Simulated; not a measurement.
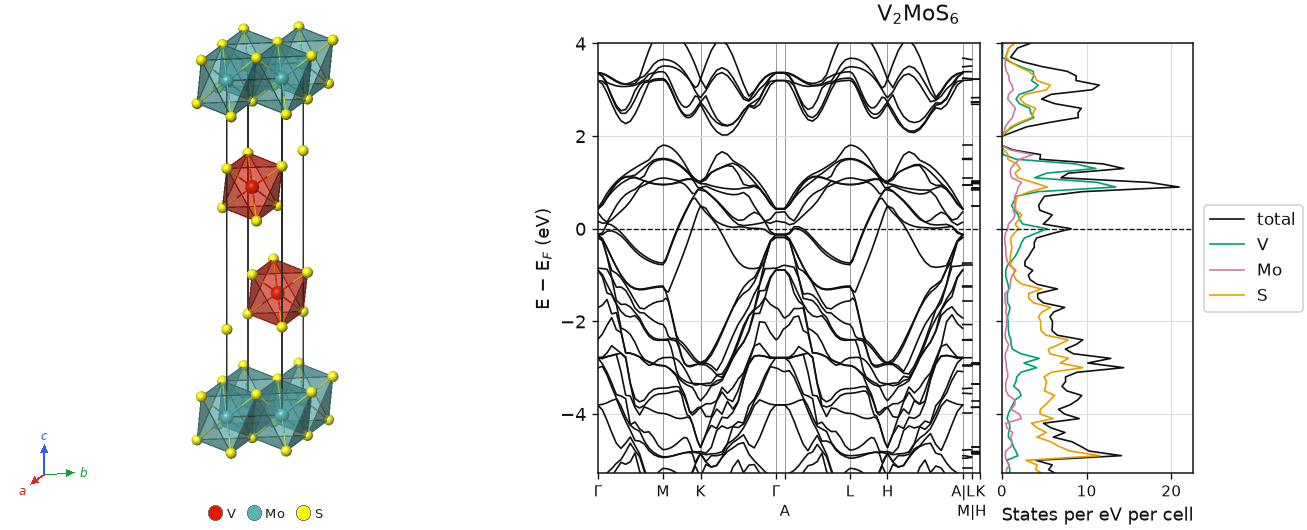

Band structure and density of states, beside the structure. Energies are counted from the Fermi level. The partial curves are projected on Löwdin-orthogonalised atomic shells.

Calculation on V2MoS6, space group P-3m1, 9 atoms in the cell.

Method: DFT PBE, scalar-relativistic, plane waves, PAW, no spin polarisation, 12×12×2 k mesh, 420 eV cutoff, Gaussian smearing of 0.1 eV.

> Does this material conduct, going by its bands?

A metal: 3 bands cross the Fermi level along this path.

> Which states dominate at the Fermi level?

By projected weight, the states within 0.3 eV of the Fermi level are V (60 %), S (30 %) and Mo (10 %).

> What is the density of states at the Fermi level?

The density of states at the Fermi level isn't well fixed here: it changes fast, and within 0.3 eV it runs from 3.8 to 8.2 per eV and cell.

> Where is the tallest peak in the window, and which states make it?

The tallest peak in the window is at 0.9 eV; by projected weight it is V (60 %), S (25 %) and Mo (15 %).

The run has no spin polarisation, so a magnetic state may lie lower. The structure is an invented one, so it need not be a known or stable phase.

Time and hardware: the run behind this (9 atoms in its input, 3 SCF iterations) took 98 s of wall time on one thread of Intel Xeon Platinum 8488C (Sapphire Rapids), with a peak memory of 1 GiB. The command was `dft run input.yaml --threads 1 --pin off --max-ram 2560MiB --backend cpu --events-out ev --progress --plain --runs-dir out`. The host was shared, and the program was a development build.
